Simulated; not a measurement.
**Geometry relaxation of Si₂H₈O (part 1 of 2)**

Si₂H₈O, computed with RKS PBE-D4/6-31G*.

The input holds or restrains some coordinates. It belongs to a series of runs on one base structure; here: pulled along the bonds that form and break, towards end A. Figures and captions count atoms from 1; the log counts them from 0 in places.

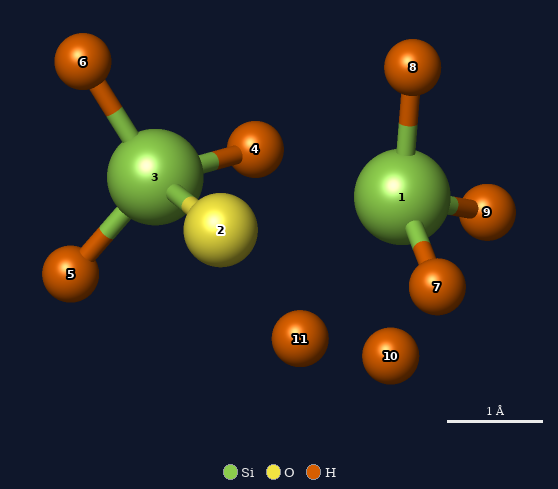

Fig. 1: The structure as given in the input (ball-and-stick view, seen at a tilt; atoms are numbered from 1 in the order of the input). Bond lengths as drawn: H–Si 1.46 Å and O–Si 1.68 Å.

### Key numbers

- outcome: converged under the restraints of the input
- total energy: −17921.2378 eV
- mean-field energy: −17921.0355 eV
- largest force (length of the vector) at the end, held atoms and coordinates included: 1.680 eV/Å
- hardware: 1 thread of Intel Xeon (Sapphire Rapids), 32 GiB of memory available, shared host
- wall time: 18 s
- peak memory: 0.13 GiB

### Input file
```yaml
crystal:
  periodic: [false, false, false]
  atoms:
    - { symbol: Si, position_ang: [0.0, 0.0, 0.0] }
    - { symbol: O, position_ang: [0.0, 0.0, 2.03] }
    - { symbol: Si, position_ang: [-1.3147, -0.4067, 2.9936] }
    - { symbol: H, position_ang: [-2.239, -1.2403, 2.2304] }
    - { symbol: H, position_ang: [-0.8506, -1.1432, 4.1657] }
    - { symbol: H, position_ang: [-1.9987, 0.8095, 3.4233] }
    - { symbol: H, position_ang: [1.3768, 0.0, -0.4862] }
    - { symbol: H, position_ang: [-0.6877, 1.1914, -0.4862] }
    - { symbol: H, position_ang: [-0.6877, -1.1914, -0.4862] }
    - { symbol: H, position_ang: [0.9186, -1.3949, 0.555] }
    - { symbol: H, position_ang: [0.7199, -1.0931, 1.4744] }
basis:
  gaussian: { orbitals: "6-31G*" }
hamiltonian:
  xc: pbe
  dispersion: d4
relax:
  f_tol: 0.15
  max_steps: 25
  restrain:
    - { distance: [0, 9], at: 2.66, k: 30.0 }
    - { distance: [10, 1], at: 2.21, k: 30.0 }
    - { distance: [0, 1], at: 1.68, k: 30.0 }
    - { distance: [10, 9], at: 0.66, k: 30.0 }
output:
  orbitals: {}
```

Run as:
```bash
dft run input.yaml --threads 1 --pin off --max-ram 2048MiB --backend cpu --events-out ev --progress --plain --runs-dir out
```

### The program's output
```
The last accepted step is kept in [file] (removed where the run ends without a failure and the disk answers)
Engine: dft, x86_64-unknown-linux-gnu
Functional definition: PBE
  parameter kappa = 0.804
  parameter beta = 0.06672455060314922
  exchange = pbe_x(kappa = kappa, mu = beta*pi^2/3)
  correlation = pbe_c(beta = beta)
915 factors; their error is unknown
mean field evaluation 1: about -17913.4931 eV, gradient 5.2e1 eV
mean field evaluation 2: about -17871.8892 eV, gradient 1.4e2 eV
mean field evaluation 4: about -17918.4736 eV, gradient 5.0e0 eV
mean field evaluation 8: about -17918.5678 eV, gradient 7.3e-2 eV
mean field evaluation 16: about -17918.4916 eV, gradient 6.4e-5 eV
mean field -17918.49162361 eV, -658.4924215776 hartree, gradient 6.4e-5 eV, S^2 0.000000; 0 other end points of the search recorded, 0 dependent functions left out
the calculation of the forces begins
reference -17918.49166391 eV, -658.4924230588 hartree; 22, 22 occupied and 47, 47 virtual orbitals, 915 factors
relax step   1: F+E_penalty+E_count = -17918.70841882 eV  Δ(F+E_penalty+E_count) = +0.000e0 eV  max|allowed force component| = 2.542e0 eV/Å  E_restraint = 24.91627199 eV  max|allowed force component, restraints' pulls added| = 2.233e1 eV/Å  Δτ_max = 0.0000 Å  (24 SCF iters, accepted)
  distance Si 0 - H 9 = 1.7600 Å
  distance H 10 - O 1 = 1.4219 Å
  distance Si 0 - O 1 = 2.0300 Å
  distance H 10 - H 9 = 0.9879 Å
these checks for a lower state are left out or cut short: starts, cluster_reference, orbital_swaps, neighbouring_geometries, increment
915 factors; their error is unknown
mean field -17919.40382138 eV, -658.5259442275 hartree, gradient 8.8e-5 eV, S^2 0.000000; 0 other end points of the search recorded, 0 dependent functions left out
the calculation of the forces begins
reference -17919.40386173 eV, -658.5259457103 hartree; 22, 22 occupied and 47, 47 virtual orbitals, 915 factors
relax step   2: F+E_penalty+E_count = -17919.60920536 eV  Δ(F+E_penalty+E_count) = -9.008e-1 eV  max|allowed force component| = 2.861e0 eV/Å  E_restraint = 11.21486456 eV  max|allowed force component, restraints' pulls added| = 1.527e1 eV/Å  Δτ_max = 0.1948 Å  (27 SCF iters, accepted)
  distance Si 0 - H 9 = 2.0473 Å
  distance H 10 - O 1 = 1.6852 Å
  distance Si 0 - O 1 = 1.9532 Å
  distance H 10 - H 9 = 0.8089 Å
these checks for a lower state are left out or cut short: starts, cluster_reference, orbital_swaps, neighbouring_geometries, increment
915 factors; their error is unknown
mean field -17919.91686143 eV, -658.5447981018 hartree, gradient 8.0e-5 eV, S^2 0.000000; 0 other end points of the search recorded, 0 dependent functions left out
the calculation of the forces begins
reference -17919.91690143 eV, -658.5447995716 hartree; 22, 22 occupied and 47, 47 virtual orbitals, 915 factors
relax step   3: F+E_penalty+E_count = -17920.12319011 eV  Δ(F+E_penalty+E_count) = -5.140e-1 eV  max|allowed force component| = 3.917e0 eV/Å  E_restraint = 2.70350480 eV  max|allowed force component, restraints' pulls added| = 9.076e0 eV/Å  Δτ_max = 0.1946 Å  (28 SCF iters, accepted)
  distance Si 0 - H 9 = 2.3266 Å
  distance H 10 - O 1 = 1.9912 Å
  distance Si 0 - O 1 = 1.8208 Å
  distance H 10 - H 9 = 0.6977 Å
these checks for a lower state are left out or cut short: starts, cluster_reference, orbital_swaps, neighbouring_geometries, increment
915 factors; their error is unknown
mean field evaluation 32: about -17920.5566 eV, gradient 6.4e-4 eV
mean field -17920.55660680 eV, -658.5683083104 hartree, gradient 6.3e-6 eV, S^2 0.000000; 0 other end points of the search recorded, 0 dependent functions left out
the calculation of the forces begins
reference -17920.55664609 eV, -658.5683097542 hartree; 22, 22 occupied and 47, 47 virtual orbitals, 915 factors
relax step   4: F+E_penalty+E_count = -17920.76190926 eV  Δ(F+E_penalty+E_count) = -6.387e-1 eV  max|allowed force component| = 1.829e0 eV/Å  E_restraint = 0.26413916 eV  max|allowed force component, restraints' pulls added| = 3.638e0 eV/Å  Δτ_max = 0.1999 Å  (26 SCF iters, accepted)
  distance Si 0 - H 9 = 2.5432 Å
  distance H 10 - O 1 = 2.1677 Å
  distance Si 0 - O 1 = 1.7058 Å
  distance H 10 - H 9 = 0.6990 Å
these checks for a lower state are left out or cut short: starts, cluster_reference, orbital_swaps, neighbouring_geometries, increment
915 factors; their error is unknown
mean field -17920.97517954 eV, -658.5836905747 hartree, gradient 1.2e-5 eV, S^2 0.000000; 0 other end points of the search recorded, 0 dependent functions left out
the calculation of the forces begins
reference -17920.97521910 eV, -658.5836920285 hartree; 22, 22 occupied and 47, 47 virtual orbitals, 915 factors
relax step   5: F+E_penalty+E_count = -17921.18039588 eV  Δ(F+E_penalty+E_count) = -4.185e-1 eV  max|allowed force component| = 1.366e0 eV/Å  E_restraint = 0.04144155 eV  max|allowed force component, restraints' pulls added| = 4.951e-1 eV/Å  Δτ_max = 0.1943 Å  (26 SCF iters, accepted)
  distance Si 0 - H 9 = 2.6634 Å
  distance H 10 - O 1 = 2.2272 Å
  distance Si 0 - O 1 = 1.6766 Å
  distance H 10 - H 9 = 0.7094 Å
these checks for a lower state are left out or cut short: starts, cluster_reference, orbital_swaps, neighbouring_geometries, increment
915 factors; their error is unknown
mean field -17921.02251836 eV, -658.5854302442 hartree, gradient 4.0e-6 eV, S^2 0.000000; 0 other end points of the search recorded, 0 dependent functions left out
the calculation of the forces begins
reference -17921.02255796 eV, -658.5854316997 hartree; 22, 22 occupied and 47, 47 virtual orbitals, 915 factors
relax step   6: F+E_penalty+E_count = -17921.22648927 eV  Δ(F+E_penalty+E_count) = -4.609e-2 eV  max|allowed force component| = 1.322e0 eV/Å  E_restraint = 0.04347940 eV  max|allowed force component, restraints' pulls added| = 2.778e-1 eV/Å  Δτ_max = 0.1405 Å  (25 SCF iters, accepted)
  distance Si 0 - H 9 = 2.6706 Å
  distance H 10 - O 1 = 2.2172 Å
  distance Si 0 - O 1 = 1.6767 Å
  distance H 10 - H 9 = 0.7122 Å
these checks for a lower state are left out or cut short: starts, cluster_reference, orbital_swaps, neighbouring_geometries, increment
915 factors; their error is unknown
mean field -17921.03544580 eV, -658.5859053189 hartree, gradient 7.2e-5 eV, S^2 0.000000; 0 other end points of the search recorded, 0 dependent functions left out
the calculation of the forces begins
reference -17921.03548549 eV, -658.5859067777 hartree; 22, 22 occupied and 47, 47 virtual orbitals, 915 factors
relax step   7: F+E_penalty+E_count = -17921.23780869 eV  Δ(F+E_penalty+E_count) = -1.132e-2 eV  max|allowed force component| = 1.334e0 eV/Å  E_restraint = 0.04324228 eV  max|allowed force component, restraints' pulls added| = 1.022e-1 eV/Å  Δτ_max = 0.0784 Å  (22 SCF iters, accepted)
  distance Si 0 - H 9 = 2.6697 Å
  distance H 10 - O 1 = 2.2178 Å
  distance Si 0 - O 1 = 1.6751 Å
  distance H 10 - H 9 = 0.7120 Å
915 factors; their error is unknown
mean field evaluation 64: about -17921.0354 eV, gradient 2.8e-2 eV
```

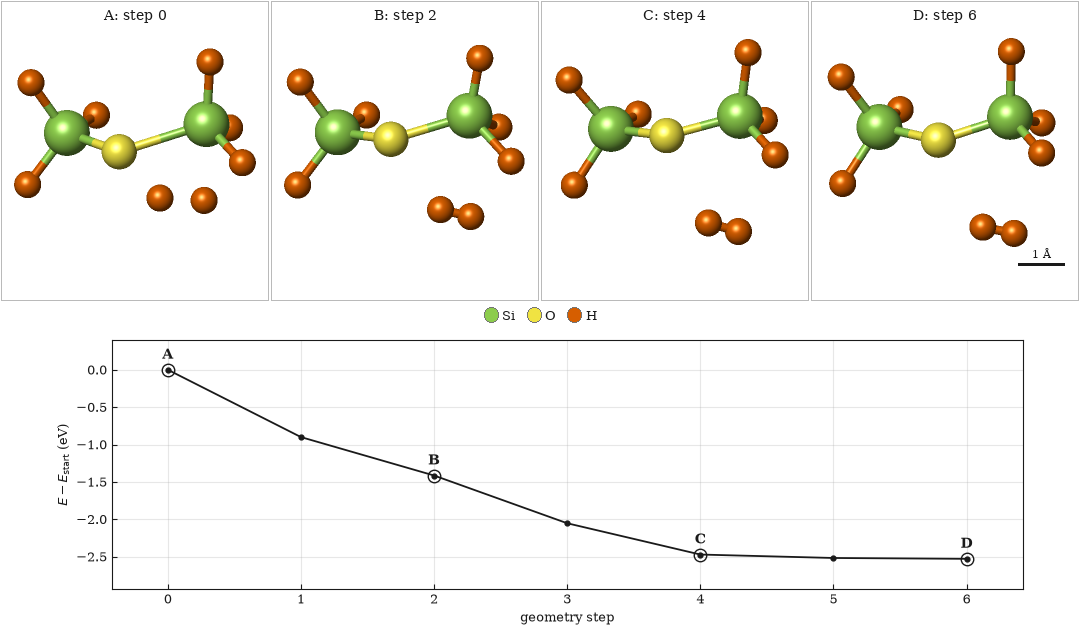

Fig. 2: Frames of the restrained relaxation (ball-and-stick view, seen at a tilt) above the curves, on which the letters mark them (the first geometry is step 0 here and step 1 in the log).

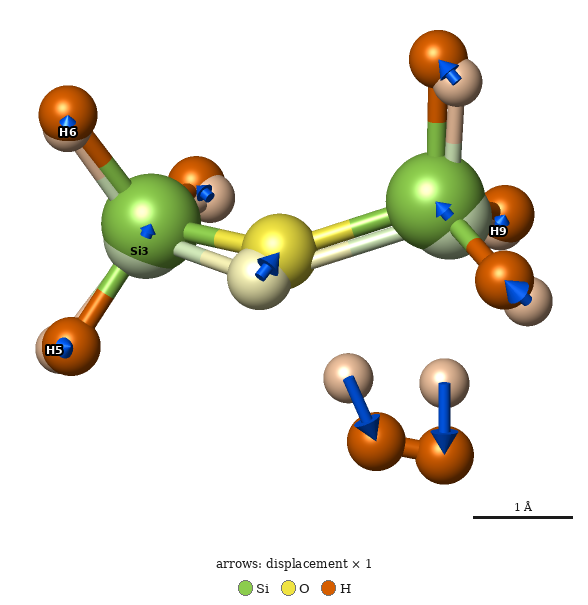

Fig. 3: Start (faint) and end (solid) with the displacements as blue arrows, at true length (ball-and-stick view, seen at a tilt). The two geometries are laid on each other by the best rigid fit. Over 6 geometry steps the energy falls by 2.529 eV. Largest force component: 2.5 eV/Å at the start, 1.3 eV/Å at the end. H10 moves most after the best rigid fit: 0.75 Å. By element the largest moves are H 0.75 Å, O 0.35 Å, Si 0.22 Å. Among the contacts that change: Si1–O2 2.030 → 1.675 Å, H10–H11 0.988 → 0.712 Å, Si1–H8 1.459 → 1.502 Å, Si1–H7 1.460 → 1.494 Å. New bonds form: H10–H11 (0.99 → 0.71 Å). Among the angles that change: Si1–O2–Si3 125.0° → 136.9°. (Atoms are counted from 1 in the order of the input.)
